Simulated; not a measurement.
**GeClF3: molecular dynamics (part 1 of 4)**

GeClF3, computed with RHF/def2-SVP.

It belongs to a series of runs on one base structure; here: dynamics from the start. Figures and captions count atoms from 1; the log counts them from 0 in places.

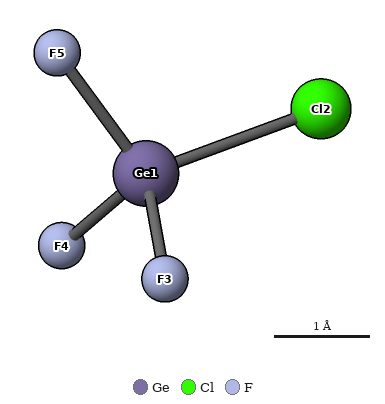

Fig. 1: The structure as given in the input (ball-and-stick view, seen at a tilt; atoms are numbered from 1 in the order of the input). Sticks mark near contacts. Bond lengths as drawn: Cl–Ge 2.09 Å and F–Ge 1.68 Å.

## The input
```yaml
crystal:
  periodic: [false, false, false]
  atoms:
    - { symbol: Ge, position_ang: [0.000316, 0.0, 0.058334] }
    - { symbol: Cl, position_ang: [7.7e-05, 0.0, 2.148599] }
    - { symbol: F, position_ang: [1.568952, 0.0, -0.554883] }
    - { symbol: F, position_ang: [-0.783873, 1.358439, -0.555125] }
    - { symbol: F, position_ang: [-0.783873, -1.358439, -0.555125] }
basis:
  gaussian: { orbitals: def2-SVP }
hamiltonian:
  xc: hf
md:
  timestep: 2.0
  n_steps: 300
  ensemble: nve
  temperature: 300.0
  initial_velocities: maxwell_boltzmann
  seed: 104968
```

Hardware: 1 thread of Arm Neoverse V1, 24 GiB of memory available, shared host.

Run as:
```bash
dft run input.yaml --threads 1 --pin off --max-ram 2048MiB --backend cpu --events-out ev --progress --plain --runs-dir out
```

## What the program printed
```
Engine: dft, aarch64-unknown-linux-gnu
Functional definition: HF
  exchange = exact_x
  correlation = 0
918 factors; integrals over basis functions are off by at most 3.6e-4 eV
mean field evaluation 1: about -77078.1129 eV, gradient 4.2e1 eV
mean field evaluation 2: about -77078.1543 eV, gradient 4.2e1 eV
mean field evaluation 4: about -77081.2401 eV, gradient 2.1e0 eV
mean field evaluation 8: about -77081.2568 eV, gradient 7.1e-5 eV
mean field -77081.25682602 eV, -2832.6839408038 hartree, gradient 2.1e-5 eV, S^2 0.000000; 0 other end points of the search recorded, 0 dependent functions left out
the calculation of the forces begins
reference -77081.25682602 eV, -2832.6839408038 hartree; 38, 38 occupied and 54, 54 virtual orbitals, 918 factors
md step     0: t =     0.00 fs  T =   300.0 K  F+E_penalty+E_count = -77081.25682602 eV  E_kin = 0.116334 eV  conserved = -77081.14049202 eV  (35 SCF iters)
these checks for a lower state are left out or cut short: starts, cluster_reference, orbital_swaps, neighbouring_geometries, increment
918 factors; integrals over basis functions are off by at most 3.7e-4 eV
mean field evaluation 16: about -77081.2485 eV, gradient 3.4e-4 eV
mean field -77081.24851245 eV, -2832.6836352856 hartree, gradient 4.7e-5 eV, S^2 0.000000; 0 other end points of the search recorded, 0 dependent functions left out
the calculation of the forces begins
reference -77081.24851245 eV, -2832.6836352856 hartree; 38, 38 occupied and 54, 54 virtual orbitals, 918 factors
md step     1: t =     2.00 fs  T =   279.0 K  F+E_penalty+E_count = -77081.24851245 eV  E_kin = 0.108173 eV  conserved = -77081.14033920 eV  (34 SCF iters)
[... from here on the SCF iterations and repeated set-up lines of each step are left out, up to the last step ...]
md step     2: t =     4.00 fs  T =   223.0 K  F+E_penalty+E_count = -77081.22631433 eV  E_kin = 0.086482 eV  conserved = -77081.13983201 eV  (34 SCF iters)
md step     3: t =     6.00 fs  T =   152.5 K  F+E_penalty+E_count = -77081.19830218 eV  E_kin = 0.059149 eV  conserved = -77081.13915299 eV  (35 SCF iters)
md step     4: t =     8.00 fs  T =    94.1 K  F+E_penalty+E_count = -77081.17508534 eV  E_kin = 0.036482 eV  conserved = -77081.13860344 eV  (35 SCF iters)
md step     5: t =    10.00 fs  T =    68.9 K  F+E_penalty+E_count = -77081.16517496 eV  E_kin = 0.026726 eV  conserved = -77081.13844944 eV  (36 SCF iters)
md step     6: t =    12.00 fs  T =    83.1 K  F+E_penalty+E_count = -77081.17096876 eV  E_kin = 0.032220 eV  conserved = -77081.13874921 eV  (36 SCF iters)
md step     7: t =    14.00 fs  T =   125.2 K  F+E_penalty+E_count = -77081.18786488 eV  E_kin = 0.048547 eV  conserved = -77081.13931828 eV  (35 SCF iters)
md step     8: t =    16.00 fs  T =   173.1 K  F+E_penalty+E_count = -77081.20699935 eV  E_kin = 0.067131 eV  conserved = -77081.13986852 eV  (35 SCF iters)
md step     9: t =    18.00 fs  T =   204.9 K  F+E_penalty+E_count = -77081.21962795 eV  E_kin = 0.079448 eV  conserved = -77081.14018019 eV  (34 SCF iters)
md step    10: t =    20.00 fs  T =   207.4 K  F+E_penalty+E_count = -77081.22060416 eV  E_kin = 0.080428 eV  conserved = -77081.14017604 eV  (35 SCF iters)
md step    11: t =    22.00 fs  T =   180.1 K  F+E_penalty+E_count = -77081.20973200 eV  E_kin = 0.069835 eV  conserved = -77081.13989729 eV  (34 SCF iters)
md step    12: t =    24.00 fs  T =   133.5 K  F+E_penalty+E_count = -77081.19122425 eV  E_kin = 0.051771 eV  conserved = -77081.13945367 eV  (34 SCF iters)
md step    13: t =    26.00 fs  T =    85.1 K  F+E_penalty+E_count = -77081.17198087 eV  E_kin = 0.032990 eV  conserved = -77081.13899101 eV  (35 SCF iters)
md step    14: t =    28.00 fs  T =    53.1 K  F+E_penalty+E_count = -77081.15924494 eV  E_kin = 0.020581 eV  conserved = -77081.13866426 eV  (37 SCF iters)
md step    15: t =    30.00 fs  T =    50.4 K  F+E_penalty+E_count = -77081.15812937 eV  E_kin = 0.019534 eV  conserved = -77081.13859538 eV  (36 SCF iters)
md step    16: t =    32.00 fs  T =    79.6 K  F+E_penalty+E_count = -77081.16970432 eV  E_kin = 0.030881 eV  conserved = -77081.13882329 eV  (34 SCF iters)
md step    17: t =    34.00 fs  T =   131.8 K  F+E_penalty+E_count = -77081.19040501 eV  E_kin = 0.051125 eV  conserved = -77081.13928037 eV  (34 SCF iters)
md step    18: t =    36.00 fs  T =   189.0 K  F+E_penalty+E_count = -77081.21310457 eV  E_kin = 0.073289 eV  conserved = -77081.13981560 eV  (33 SCF iters)
md step    19: t =    38.00 fs  T =   230.2 K  F+E_penalty+E_count = -77081.22950131 eV  E_kin = 0.089255 eV  conserved = -77081.14024630 eV  (33 SCF iters)
md step    20: t =    40.00 fs  T =   238.8 K  F+E_penalty+E_count = -77081.23301818 eV  E_kin = 0.092609 eV  conserved = -77081.14040944 eV  (34 SCF iters)
md step    21: t =    42.00 fs  T =   209.3 K  F+E_penalty+E_count = -77081.22137040 eV  E_kin = 0.081162 eV  conserved = -77081.14020888 eV  (33 SCF iters)
md step    22: t =    44.00 fs  T =   150.4 K  F+E_penalty+E_count = -77081.19800223 eV  E_kin = 0.058332 eV  conserved = -77081.13966985 eV  (34 SCF iters)
md step    23: t =    46.00 fs  T =    84.0 K  F+E_penalty+E_count = -77081.17154815 eV  E_kin = 0.032566 eV  conserved = -77081.13898186 eV  (34 SCF iters)
md step    24: t =    48.00 fs  T =    37.0 K  F+E_penalty+E_count = -77081.15278743 eV  E_kin = 0.014331 eV  conserved = -77081.13845608 eV  (34 SCF iters)
md step    25: t =    50.00 fs  T =    29.6 K  F+E_penalty+E_count = -77081.14986017 eV  E_kin = 0.011497 eV  conserved = -77081.13836322 eV  (34 SCF iters)
md step    26: t =    52.00 fs  T =    65.6 K  F+E_penalty+E_count = -77081.16420178 eV  E_kin = 0.025452 eV  conserved = -77081.13874952 eV  (33 SCF iters)
md step    27: t =    54.00 fs  T =   130.1 K  F+E_penalty+E_count = -77081.18985214 eV  E_kin = 0.050448 eV  conserved = -77081.13940440 eV  (34 SCF iters)
md step    28: t =    56.00 fs  T =   197.5 K  F+E_penalty+E_count = -77081.21660061 eV  E_kin = 0.076588 eV  conserved = -77081.14001267 eV  (34 SCF iters)
md step    29: t =    58.00 fs  T =   243.6 K  F+E_penalty+E_count = -77081.23478645 eV  E_kin = 0.094447 eV  conserved = -77081.14033961 eV  (33 SCF iters)
md step    30: t =    60.00 fs  T =   254.5 K  F+E_penalty+E_count = -77081.23901048 eV  E_kin = 0.098701 eV  conserved = -77081.14030950 eV  (33 SCF iters)
md step    31: t =    62.00 fs  T =   230.8 K  F+E_penalty+E_count = -77081.22946368 eV  E_kin = 0.089484 eV  conserved = -77081.13997985 eV  (33 SCF iters)
md step    32: t =    64.00 fs  T =   184.7 K  F+E_penalty+E_count = -77081.21111975 eV  E_kin = 0.071631 eV  conserved = -77081.13948861 eV  (34 SCF iters)
md step    33: t =    66.00 fs  T =   135.6 K  F+E_penalty+E_count = -77081.19157713 eV  E_kin = 0.052567 eV  conserved = -77081.13900966 eV  (35 SCF iters)
md step    34: t =    68.00 fs  T =   102.1 K  F+E_penalty+E_count = -77081.17829374 eV  E_kin = 0.039586 eV  conserved = -77081.13870793 eV  (36 SCF iters)
md step    35: t =    70.00 fs  T =    96.2 K  F+E_penalty+E_count = -77081.17597404 eV  E_kin = 0.037288 eV  conserved = -77081.13868593 eV  (36 SCF iters)
md step    36: t =    72.00 fs  T =   118.7 K  F+E_penalty+E_count = -77081.18495841 eV  E_kin = 0.046015 eV  conserved = -77081.13894297 eV  (37 SCF iters)
md step    37: t =    74.00 fs  T =   159.5 K  F+E_penalty+E_count = -77081.20122477 eV  E_kin = 0.061846 eV  conserved = -77081.13937907 eV  (35 SCF iters)
md step    38: t =    76.00 fs  T =   201.4 K  F+E_penalty+E_count = -77081.21794730 eV  E_kin = 0.078107 eV  conserved = -77081.13983988 eV  (35 SCF iters)
md step    39: t =    78.00 fs  T =   226.3 K  F+E_penalty+E_count = -77081.22794074 eV  E_kin = 0.087773 eV  conserved = -77081.14016809 eV  (34 SCF iters)
md step    40: t =    80.00 fs  T =   221.6 K  F+E_penalty+E_count = -77081.22618084 eV  E_kin = 0.085942 eV  conserved = -77081.14023885 eV  (34 SCF iters)
md step    41: t =    82.00 fs  T =   185.1 K  F+E_penalty+E_count = -77081.21178628 eV  E_kin = 0.071796 eV  conserved = -77081.13999012 eV  (34 SCF iters)
md step    42: t =    84.00 fs  T =   127.5 K  F+E_penalty+E_count = -77081.18891972 eV  E_kin = 0.049453 eV  conserved = -77081.13946698 eV  (34 SCF iters)
md step    43: t =    86.00 fs  T =    69.9 K  F+E_penalty+E_count = -77081.16594287 eV  E_kin = 0.027087 eV  conserved = -77081.13885565 eV  (35 SCF iters)
md step    44: t =    88.00 fs  T =    36.1 K  F+E_penalty+E_count = -77081.15242577 eV  E_kin = 0.013987 eV  conserved = -77081.13843902 eV  (36 SCF iters)
md step    45: t =    90.00 fs  T =    42.2 K  F+E_penalty+E_count = -77081.15480385 eV  E_kin = 0.016358 eV  conserved = -77081.13844550 eV  (35 SCF iters)
md step    46: t =    92.00 fs  T =    87.9 K  F+E_penalty+E_count = -77081.17295670 eV  E_kin = 0.034068 eV  conserved = -77081.13888900 eV  (35 SCF iters)
md step    47: t =    94.00 fs  T =   155.9 K  F+E_penalty+E_count = -77081.20001510 eV  E_kin = 0.060463 eV  conserved = -77081.13955258 eV  (34 SCF iters)
md step    48: t =    96.00 fs  T =   220.5 K  F+E_penalty+E_count = -77081.22563195 eV  E_kin = 0.085500 eV  conserved = -77081.14013230 eV  (34 SCF iters)
md step    49: t =    98.00 fs  T =   258.4 K  F+E_penalty+E_count = -77081.24062533 eV  E_kin = 0.100218 eV  conserved = -77081.14040778 eV  (33 SCF iters)
md step    50: t =   100.00 fs  T =   258.3 K  F+E_penalty+E_count = -77081.24046210 eV  E_kin = 0.100147 eV  conserved = -77081.14031473 eV  (34 SCF iters)
md step    51: t =   102.00 fs  T =   222.9 K  F+E_penalty+E_count = -77081.22637916 eV  E_kin = 0.086454 eV  conserved = -77081.13992500 eV  (34 SCF iters)
md step    52: t =   104.00 fs  T =   167.5 K  F+E_penalty+E_count = -77081.20433483 eV  E_kin = 0.064940 eV  conserved = -77081.13939499 eV  (35 SCF iters)
md step    53: t =   106.00 fs  T =   112.6 K  F+E_penalty+E_count = -77081.18256143 eV  E_kin = 0.043648 eV  conserved = -77081.13891311 eV  (35 SCF iters)
md step    54: t =   108.00 fs  T =    77.2 K  F+E_penalty+E_count = -77081.16858808 eV  E_kin = 0.029946 eV  conserved = -77081.13864219 eV  (35 SCF iters)
md step    55: t =   110.00 fs  T =    72.2 K  F+E_penalty+E_count = -77081.16667583 eV  E_kin = 0.028014 eV  conserved = -77081.13866182 eV  (35 SCF iters)
md step    56: t =   112.00 fs  T =    97.0 K  F+E_penalty+E_count = -77081.17655032 eV  E_kin = 0.037607 eV  conserved = -77081.13894368 eV  (35 SCF iters)
md step    57: t =   114.00 fs  T =   140.4 K  F+E_penalty+E_count = -77081.19382019 eV  E_kin = 0.054446 eV  conserved = -77081.13937463 eV  (33 SCF iters)
md step    58: t =   116.00 fs  T =   185.5 K  F+E_penalty+E_count = -77081.21173644 eV  E_kin = 0.071927 eV  conserved = -77081.13980940 eV  (34 SCF iters)
md step    59: t =   118.00 fs  T =   215.1 K  F+E_penalty+E_count = -77081.22351094 eV  E_kin = 0.083400 eV  conserved = -77081.14011143 eV  (34 SCF iters)
md step    60: t =   120.00 fs  T =   217.5 K  F+E_penalty+E_count = -77081.22452838 eV  E_kin = 0.084355 eV  conserved = -77081.14017317 eV  (34 SCF iters)
md step    61: t =   122.00 fs  T =   191.1 K  F+E_penalty+E_count = -77081.21405487 eV  E_kin = 0.074115 eV  conserved = -77081.13994025 eV  (33 SCF iters)
md step    62: t =   124.00 fs  T =   145.8 K  F+E_penalty+E_count = -77081.19600307 eV  E_kin = 0.056544 eV  conserved = -77081.13945905 eV  (33 SCF iters)
md step    63: t =   126.00 fs  T =   100.9 K  F+E_penalty+E_count = -77081.17805807 eV  E_kin = 0.039144 eV  conserved = -77081.13891366 eV  (34 SCF iters)
md step    64: t =   128.00 fs  T =    77.8 K  F+E_penalty+E_count = -77081.16872992 eV  E_kin = 0.030154 eV  conserved = -77081.13857639 eV  (35 SCF iters)
md step    65: t =   130.00 fs  T =    89.1 K  F+E_penalty+E_count = -77081.17319198 eV  E_kin = 0.034541 eV  conserved = -77081.13865144 eV  (36 SCF iters)
md step    66: t =   132.00 fs  T =   131.8 K  F+E_penalty+E_count = -77081.19024566 eV  E_kin = 0.051125 eV  conserved = -77081.13912098 eV  (35 SCF iters)
md step    67: t =   134.00 fs  T =   187.9 K  F+E_penalty+E_count = -77081.21260829 eV  E_kin = 0.072860 eV  conserved = -77081.13974825 eV  (34 SCF iters)
md step    68: t =   136.00 fs  T =   232.7 K  F+E_penalty+E_count = -77081.23047773 eV  E_kin = 0.090242 eV  conserved = -77081.14023560 eV  (34 SCF iters)
md step    69: t =   138.00 fs  T =   246.8 K  F+E_penalty+E_count = -77081.23608551 eV  E_kin = 0.095696 eV  conserved = -77081.14038989 eV  (34 SCF iters)
md step    70: t =   140.00 fs  T =   223.3 K  F+E_penalty+E_count = -77081.22676489 eV  E_kin = 0.086583 eV  conserved = -77081.14018171 eV  (33 SCF iters)
md step    71: t =   142.00 fs  T =   169.7 K  F+E_penalty+E_count = -77081.20552899 eV  E_kin = 0.065815 eV  conserved = -77081.13971402 eV  (34 SCF iters)
md step    72: t =   144.00 fs  T =   104.1 K  F+E_penalty+E_count = -77081.17953360 eV  E_kin = 0.040371 eV  conserved = -77081.13916262 eV  (35 SCF iters)
md step    73: t =   146.00 fs  T =    48.0 K  F+E_penalty+E_count = -77081.15732998 eV  E_kin = 0.018613 eV  conserved = -77081.13871658 eV  (35 SCF iters)
md step    74: t =   148.00 fs  T =    19.0 K  F+E_penalty+E_count = -77081.14588177 eV  E_kin = 0.007363 eV  conserved = -77081.13851827 eV  (37 SCF iters)
md step    75: t =   150.00 fs  T =    25.0 K  F+E_penalty+E_count = -77081.14831079 eV  E_kin = 0.009695 eV  conserved = -77081.13861588 eV  (37 SCF iters)
md step    76: t =   152.00 fs  T =    62.3 K  F+E_penalty+E_count = -77081.16311301 eV  E_kin = 0.024159 eV  conserved = -77081.13895401 eV  (36 SCF iters)
md step    77: t =   154.00 fs  T =   117.5 K  F+E_penalty+E_count = -77081.18499128 eV  E_kin = 0.045582 eV  conserved = -77081.13940974 eV  (34 SCF iters)
md step    78: t =   156.00 fs  T =   172.6 K  F+E_penalty+E_count = -77081.20677944 eV  E_kin = 0.066936 eV  conserved = -77081.13984360 eV  (34 SCF iters)
md step    79: t =   158.00 fs  T =   210.3 K  F+E_penalty+E_count = -77081.22168306 eV  E_kin = 0.081551 eV  conserved = -77081.14013201 eV  (34 SCF iters)
md step    80: t =   160.00 fs  T =   219.5 K  F+E_penalty+E_count = -77081.22529139 eV  E_kin = 0.085110 eV  conserved = -77081.14018101 eV  (34 SCF iters)
md step    81: t =   162.00 fs  T =   198.9 K  F+E_penalty+E_count = -77081.21707498 eV  E_kin = 0.077129 eV  conserved = -77081.13994553 eV  (35 SCF iters)
md step    82: t =   164.00 fs  T =   158.7 K  F+E_penalty+E_count = -77081.20100142 eV  E_kin = 0.061527 eV  conserved = -77081.13947439 eV  (34 SCF iters)
md step    83: t =   166.00 fs  T =   117.8 K  F+E_penalty+E_count = -77081.18462347 eV  E_kin = 0.045679 eV  conserved = -77081.13894482 eV  (36 SCF iters)
md step    84: t =   168.00 fs  T =    97.0 K  F+E_penalty+E_count = -77081.17623570 eV  E_kin = 0.037619 eV  conserved = -77081.13861713 eV  (36 SCF iters)
md step    85: t =   170.00 fs  T =   108.8 K  F+E_penalty+E_count = -77081.18089458 eV  E_kin = 0.042207 eV  conserved = -77081.13868791 eV  (36 SCF iters)
md step    86: t =   172.00 fs  T =   150.5 K  F+E_penalty+E_count = -77081.19749498 eV  E_kin = 0.058351 eV  conserved = -77081.13914402 eV  (34 SCF iters)
md step    87: t =   174.00 fs  T =   204.3 K  F+E_penalty+E_count = -77081.21900111 eV  E_kin = 0.079243 eV  conserved = -77081.13975833 eV  (34 SCF iters)
md step    88: t =   176.00 fs  T =   246.6 K  F+E_penalty+E_count = -77081.23587874 eV  E_kin = 0.095643 eV  conserved = -77081.14023582 eV  (33 SCF iters)
md step    89: t =   178.00 fs  T =   258.5 K  F+E_penalty+E_count = -77081.24061228 eV  E_kin = 0.100238 eV  conserved = -77081.14037467 eV  (33 SCF iters)
md step    90: t =   180.00 fs  T =   234.0 K  F+E_penalty+E_count = -77081.23088287 eV  E_kin = 0.090746 eV  conserved = -77081.14013692 eV  (34 SCF iters)
md step    91: t =   182.00 fs  T =   182.1 K  F+E_penalty+E_count = -77081.21025093 eV  E_kin = 0.070621 eV  conserved = -77081.13963040 eV  (34 SCF iters)
md step    92: t =   184.00 fs  T =   122.4 K  F+E_penalty+E_count = -77081.18651770 eV  E_kin = 0.047463 eV  conserved = -77081.13905498 eV  (33 SCF iters)
md step    93: t =   186.00 fs  T =    77.3 K  F+E_penalty+E_count = -77081.16860466 eV  E_kin = 0.029974 eV  conserved = -77081.13863062 eV  (33 SCF iters)
md step    94: t =   188.00 fs  T =    63.4 K  F+E_penalty+E_count = -77081.16311504 eV  E_kin = 0.024601 eV  conserved = -77081.13851366 eV  (35 SCF iters)
md step    95: t =   190.00 fs  T =    85.5 K  F+E_penalty+E_count = -77081.17189147 eV  E_kin = 0.033159 eV  conserved = -77081.13873228 eV  (35 SCF iters)
md step    96: t =   192.00 fs  T =   135.0 K  F+E_penalty+E_count = -77081.19154445 eV  E_kin = 0.052359 eV  conserved = -77081.13918524 eV  (34 SCF iters)
```

Run time: the run behind this (5 atoms in its input) took 9.6 min (wall time) on one thread of Arm Neoverse V1. The machine was shared, and the program was a development build.
